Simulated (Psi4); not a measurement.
# C3H6O2 (methyl acetate) at HF/STO-3G

Aim: the vertical singlet–triplet gap of C3H6O2 (methyl acetate) at HF/STO-3G, from 2 runs. 

The calculation is run with Psi4 1.11.

1 further run of the same task is left out (set aside as unsound or not needed).

## (1) Starting point

C3H6O2: 11 atoms, total charge 0, spin state singlet. As SMILES, `COC(C)=O`. Geometry: relaxed at PBE0-D4/def2-TZVP. This is one conformer, not always the lowest.

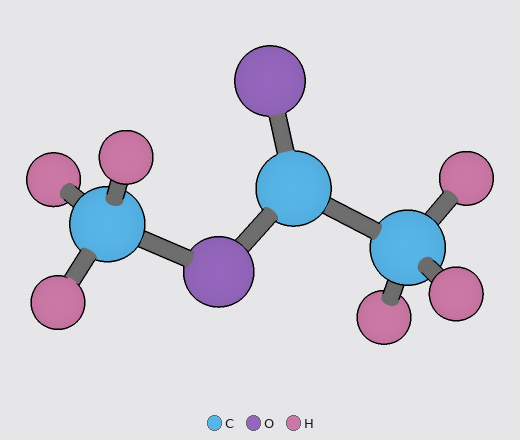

The structure, seen from a chosen angle (carbon blue, oxygen purple, hydrogen pink).

## (2) Energy and forces at HF/STO-3G

job.py reads:

```python
import psi4

psi4.set_memory(1600000000)
psi4.set_num_threads(1)
psi4.core.set_output_file('run.log', False)

geom = psi4.geometry("""
0 1
C     -1.440600     0.996700     0.557900
O     -0.644700    -0.165700     0.353700
C      0.525400     0.044800    -0.267200
C      1.284800    -1.235300    -0.432100
O      0.892500     1.128500    -0.632400
H     -0.908700     1.724200     1.172600
H     -1.693000     1.462600    -0.395700
H     -2.340700     0.656000     1.064800
H      1.477000    -1.681300     0.545500
H      2.223600    -1.037600    -0.942800
H      0.689800    -1.949800    -1.003900
symmetry c1
""")

psi4.set_options({
    'basis': 'STO-3G',
    'puream': True,
    'e_convergence': 1e-09,
    'd_convergence': 1e-08,
    'scf_type': 'pk',
})

energy_value, wavefunction = psi4.gradient("hf", molecule=geom, return_wfn=True)
psi4.oeprop(wavefunction, "MULLIKEN_CHARGES", "LOWDIN_CHARGES", "DIPOLE")
print('gradient / Eh bohr^-1')
print(energy_value.np.round(6))
print(f'energy = {wavefunction.energy():.10f} Eh')
```

The run is started by

```sh
python job.py
```

run.log, shortened:

```text
[...]
  Running in c1 symmetry.
[...]
  Nuclear repulsion =  182.525134968846999
[...]
  Multiplicity = 1
[...]
  Nalpha       = 20
  Nbeta        = 20
[...]
    Number of basis functions: 31
[...]
   @RHF iter   1:  -263.21730319620525   -3.32249e+00   1.59385e-02 ADIIS/DIIS
[...]
   @RHF iter  12:  -263.38599909051226   -1.02318e-12   2.71454e-09 DIIS
[...]
    Orbital Energies [Eh]
    ---------------------
    Doubly Occupied:
       1A    -20.303615     2A    -20.248915     3A    -11.172682
       4A    -11.106625     5A    -11.059823     6A     -1.392620
       7A     -1.284581     8A     -0.980869     9A     -0.898973
      10A     -0.702717    11A     -0.633756    12A     -0.620523
      13A     -0.588564    14A     -0.557606    15A     -0.530944
      16A     -0.510440    17A     -0.459911    18A     -0.422660
      19A     -0.339530    20A     -0.337069
[...]
  @RHF Final Energy:  -263.38599909051226
   => Energetics <=
    Nuclear Repulsion Energy =            182.5251349688469986
    One-Electron Energy =                -723.5174211049292126
    Two-Electron Energy =                 277.6062870455698999
    Total Energy =                       -263.3859990905122572
[...]
  -Total Gradient:
     Atom            X                  Y                   Z
    ------   -----------------  -----------------  -----------------
       1       -0.005516152699    -0.002341947423     0.003217278137
       2        0.043634135462     0.026200043209    -0.026232857765
       3       -0.018590796682    -0.006807167109     0.010472698756
       4       -0.012561473464     0.033086641468     0.000603605735
       5       -0.012407341778    -0.037305930655     0.012476564252
       6        0.002161929270    -0.003697185138    -0.002378720330
       7        0.003649333407    -0.003191424079     0.000580641835
       8        0.003746014810    -0.003157776517    -0.001357908721
       9       -0.001559715422    -0.002181603055     0.004354796214
      10        0.001513335325     0.002495467323    -0.001171739234
      11       -0.004069268229    -0.003099118023    -0.000564358880
[...]
 Multipole Moments:
 ------------------------------------------------------------------------------------
     Multipole            Electronic (a.u.)      Nuclear  (a.u.)        Total (a.u.)
 ------------------------------------------------------------------------------------
 L = 1.  Multiply by 2.5417464519 to convert [e a0] to [Debye]
 Dipole X            :          0.8763191           -1.1131248           -0.2368057
 Dipole Y            :          1.4059502           -1.7012792           -0.2953290
 Dipole Z            :         -0.6776099            0.8462131            0.1686032
 Magnitude           :                                                    0.4143950
[...]
  Mulliken Charges: (a.u.)
   Center  Symbol    Alpha    Beta     Spin     Total
       1     C     3.02852  3.02852  0.00000 -0.05704
       2     O     4.13326  4.13326  0.00000 -0.26651
       3     C     2.83270  2.83270  0.00000  0.33460
       4     C     3.10411  3.10411  0.00000 -0.20823
       5     O     4.13994  4.13994  0.00000 -0.27987
       6     H     0.46265  0.46265  0.00000  0.07470
       7     H     0.46264  0.46264  0.00000  0.07471
       8     H     0.45996  0.45996  0.00000  0.08008
       9     H     0.45891  0.45891  0.00000  0.08219
      10     H     0.45844  0.45844  0.00000  0.08312
      11     H     0.45888  0.45888  0.00000  0.08224
[...]
```

On the terminal:

```text
gradient / Eh bohr^-1
[[-0.005516 -0.002342  0.003217]
 [ 0.043634  0.0262   -0.026233]
 [-0.018591 -0.006807  0.010473]
 [-0.012561  0.033087  0.000604]
 [-0.012407 -0.037306  0.012477]
 [ 0.002162 -0.003697 -0.002379]
 [ 0.003649 -0.003191  0.000581]
 [ 0.003746 -0.003158 -0.001358]
 [-0.00156  -0.002182  0.004355]
 [ 0.001513  0.002495 -0.001172]
 [-0.004069 -0.003099 -0.000564]]
energy = -263.3859990905 Eh
```

It took 2.4 s on 1 thread of Intel Xeon Platinum 8488C (Sapphire Rapids), shared host; peak memory 0.18 GiB.

## (3) The triplet: a single-point energy at UHF/STO-3G

calc.py reads:

```python
import psi4

psi4.set_memory(1600000000)
psi4.set_num_threads(1)
psi4.core.set_output_file('c3h6o2.out', False)

molecule = psi4.geometry("""
0 3
C
O 1 1.423492
C 2 1.341254 1 115.21527
C 3 1.49751 2 111.05204 1 179.95056
O 3 1.201058 2 123.29923 1 -0.01884
H 1 1.090885 2 110.65779 3 -60.29661
H 1 1.090927 6 108.69662 2 -121.70396
H 1 1.087752 6 110.47272 7 -121.35719
H 4 1.091585 3 109.8728 5 120.60174
H 4 1.086851 9 110.06311 3 120.69189
H 4 1.091554 10 110.10624 9 -118.10999
symmetry c1
no_reorient
no_com
""")

options = {'basis': 'STO-3G', 'reference': 'uhf', 'puream': True, 'e_convergence': 1e-09, 'd_convergence': 1e-08, 'scf_type': 'pk', 'maxiter': 100}
psi4.set_options(options)

energy_value, wavefunction = psi4.energy('scf', return_wfn=True)
psi4.oeprop(wavefunction, 'QUADRUPOLE', 'WIBERG_LOWDIN_INDICES', 'MAYER_INDICES', title='SCF')
print(f'scf energy: {energy_value:.10f} Eh')
for k, v in sorted(psi4.core.scalar_variables().items()):
    print(f'{k:45s} {v:18.10f}')
```

The run is started by

```sh
python calc.py
```

c3h6o2.out, shortened:

```text
[...]
  Running in c1 symmetry.
[...]
  Nuclear repulsion =  182.525095977565428
[...]
  Multiplicity = 3
[...]
  Nalpha       = 21
  Nbeta        = 19
[...]
    Number of basis functions: 31
[...]
   @UHF iter   1:  -263.12522104612157   -3.23041e+00   1.15668e-02 ADIIS/DIIS
[...]
   @UHF iter  20:  -263.26190751233321    5.68434e-14   4.50490e-09 DIIS
[...]
   @S^2 Observed:                2.005245017E+00
[...]
    Orbital Energies [Eh]
    ---------------------
    Alpha Occupied:
       1A    -20.378710     2A    -20.293179     3A    -11.103048
       4A    -11.079646     5A    -11.055918     6A     -1.467850
       7A     -1.323076     8A     -0.976511     9A     -0.893302
      10A     -0.733605    11A     -0.682922    12A     -0.668750
      13A     -0.619654    14A     -0.576892    15A     -0.562193
      16A     -0.526090    17A     -0.519686    18A     -0.446798
      19A     -0.419471    20A     -0.418217    21A     -0.155986
    Alpha Virtual:
      22A      0.555512    23A      0.650976    24A      0.666926
      25A      0.688578    26A      0.705621    27A      0.709785
[...]
  @UHF Final Energy:  -263.26190751233321
   => Energetics <=
    Nuclear Repulsion Energy =            182.5250959775654280
    One-Electron Energy =                -723.1653228609969801
    Two-Electron Energy =                 277.3783193710983142
    Total Energy =                       -263.2619075123332095
  UHF NO Occupations:
  HONO-2 :   19  A 1.9982843
  HONO-1 :   20  A 1.0000000
[...]
 Multipole Moments:
 ------------------------------------------------------------------------------------
     Multipole            Electronic (a.u.)      Nuclear  (a.u.)        Total (a.u.)
 ------------------------------------------------------------------------------------
 L = 1.  Multiply by 2.5417464519 to convert [e a0] to [Debye]
 Dipole X            :         -0.0040966            0.0042058            0.0001092
 Dipole Y            :         -2.1472840            2.1054249           -0.0418590
 Dipole Z            :         -0.8020353            0.6454786           -0.1565567
 Magnitude           :                                                    0.1620562
 L = 2.  Multiply by 1.3450342976 to convert [e a0^2] to [Debye ang]
 Quadrupole XX       :        -31.8090452           11.1338062          -20.6752391
 Quadrupole XY       :         -0.0029925            0.0019708           -0.0010216
[...]
```

On the terminal:

```text
scf energy: -263.2619075123 Eh
CURRENT ENERGY                                   -263.2619075123
CURRENT REFERENCE ENERGY                         -263.2619075123
DD SOLVATION ENERGY                                 0.0000000000
HF KINETIC ENERGY                                 261.3556797228
HF POTENTIAL ENERGY                              -524.6175872351
HF TOTAL ENERGY                                  -263.2619075123
HF VIRIAL RATIO                                     2.0072936153
NUCLEAR REPULSION ENERGY                          182.5250959776
ONE-ELECTRON ENERGY                              -723.1653228610
PCM POLARIZATION ENERGY                             0.0000000000
PE ENERGY                                           0.0000000000
SCF ITERATION ENERGY                             -263.2619075123
SCF ITERATIONS                                     20.0000000000
SCF TOTAL ENERGY                                 -263.2619075123
TWO-ELECTRON ENERGY                               277.3783193711
```

Wall time 2.1 s (1 thread of Intel Xeon Platinum 8488C (Sapphire Rapids), shared host); peak memory 0.18 GiB.

## (4) Outcome

At HF/STO-3G:

| quantity | value |
| --- | --- |
| singlet: total energy | -263.38600 Eh |
| singlet: dipole moment | 1.05 D |
| singlet: HOMO energy | -9.17 eV |
| singlet: LUMO energy | 8.67 eV |
| singlet: HOMO–LUMO gap | 17.84 eV |
| singlet: largest force on an atom | 2.944 eV/Å |
| triplet: total energy | -263.26191 Eh |
| triplet: dipole moment | 0.41 D |
| triplet: HOMO energy (highest over α and β) | -4.24 eV |
| triplet: LUMO energy (lowest over α and β) | 6.48 eV |
| triplet: ⟨S²⟩ | 2.005 |
| vertical energy of the triplet above the singlet | 3.377 eV |

What this shows: At this shape the triplet lies 3.38 eV (78 kcal/mol) above the singlet. The largest force (singlet) is 2.94 eV/Å: the shape isn't a stationary point for this species at this level. In a minimal basis such a difference can be off by several eV, whatever the method.
